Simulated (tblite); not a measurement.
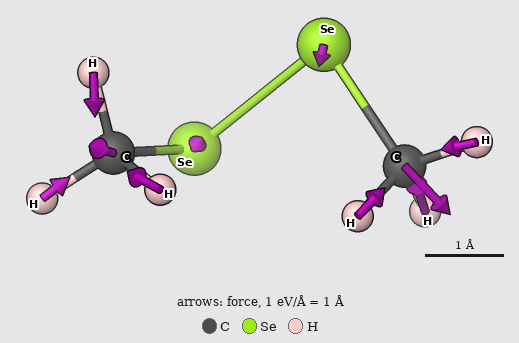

Starting geometry of C2H6Se2 (charge +1, multiplicity 2) with the computed forces as purple arrows. The picture is a ball-and-stick view, seen from a free direction.

The calculation used GFN2-xTB geometry optimisation, gas phase in tblite 0.8.0. 

> What follows when this structure is relaxed?

It isn't relaxed: the largest force vector, on a C atom, is 0.93 eV/Å. The final displacements have little in common with the starting forces (cosine between the two patterns 0.24). The largest moves after the best rigid fit, 1.35 Å, are those of H atoms. Largest moves by element: H 1.35 Å, Se 1.19 Å, C 0.55 Å. Some distances before and after: Se–Se 2.364 → 2.283 Å, C–H 1.122 → 1.088 Å, C–H 1.102 → 1.088 Å. Among the angles between lasting bonds that change: Se–Se–C 91.9° → 99.1°, Se–C–H 110.2° → 107.2°, Se–C–H 109.2° → 107.2°. Among other motions, groups turn about Se–Se by about 85°. After 43 geometry steps the energy has fallen by 0.609 eV. The run took 0.2 s on 1 thread of Intel(R) Xeon(R) Platinum 8488C, with other jobs on the host.
